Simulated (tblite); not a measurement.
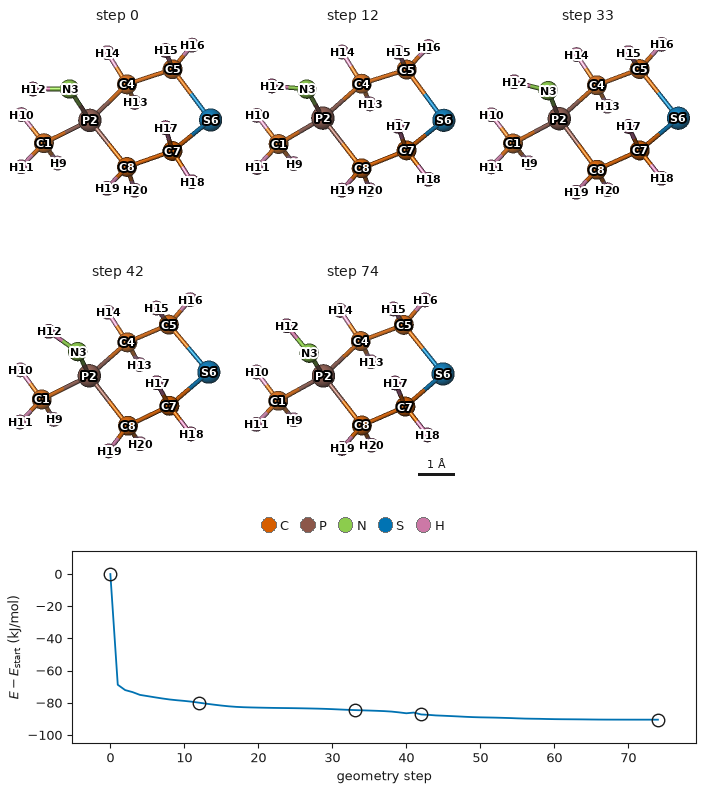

Frames of a relaxation of C₅H₁₂NPS, marked on the history of the run. A ball-and-stick model, seen at a tilt.

These are results of GFN2-xTB geometry optimisation, gas phase in tblite, not measurements. 

Describe the path.

Answer. The energy falls by 90.4 kJ/mol in 74 geometry steps. The atom that moves furthest after the best rigid fit is H12 (0.77 Å). By element the largest moves are H 0.77 Å, N 0.29 Å, P 0.12 Å, C 0.11 Å, S 0.11 Å. Among the contacts that change: P2–N3 1.715 → 1.555 Å, C1–P2 1.746 → 1.847 Å, P2–C4 1.781 → 1.862 Å, P2–C8 1.778 → 1.826 Å. Bond angles that change, for instance: C1–P2–N3 112.0° → 120.8°, N3–P2–C4 110.3° → 118.5°, C1–P2–C4 109.8° → 102.2°. Among other motions, torsion angles change about P2–N3 by about 55°. From step 0 to 12: H12 moves most (0.19 Å), energy −79.9 kJ/mol. From step 12 to 33: H12 moves most (0.25 Å), energy −4.58 kJ/mol. From step 33 to 42: H12 moves most (0.23 Å), energy −2.71 kJ/mol. From step 42 to 74: H12 moves most (0.19 Å), energy −3.24 kJ/mol.

```csv
step,"E − E(0), kJ/mol"
0,0.00
1,-68.75
2,-72.06
3,-73.32
4,-75.05
5,-75.79
6,-76.54
7,-77.25
8,-77.89
9,-78.37
10,-78.79
13,-80.54
17,-82.48
20,-82.95
23,-83.19
27,-83.48
30,-83.90
34,-84.63
37,-85.12
40,-86.46
44,-87.80
47,-88.42
50,-88.98
54,-89.43
57,-89.85
61,-90.16
64,-90.27
67,-90.40
71,-90.43
74,-90.43
```

Run time: a run of the GFN2-xTB geometry optimisation behind this (20 atoms in its input) took 0.63 s of wall time on one thread of Arm Neoverse V1, with a peak memory of 0.18 GiB. The host was shared with other jobs, which can slow a run.
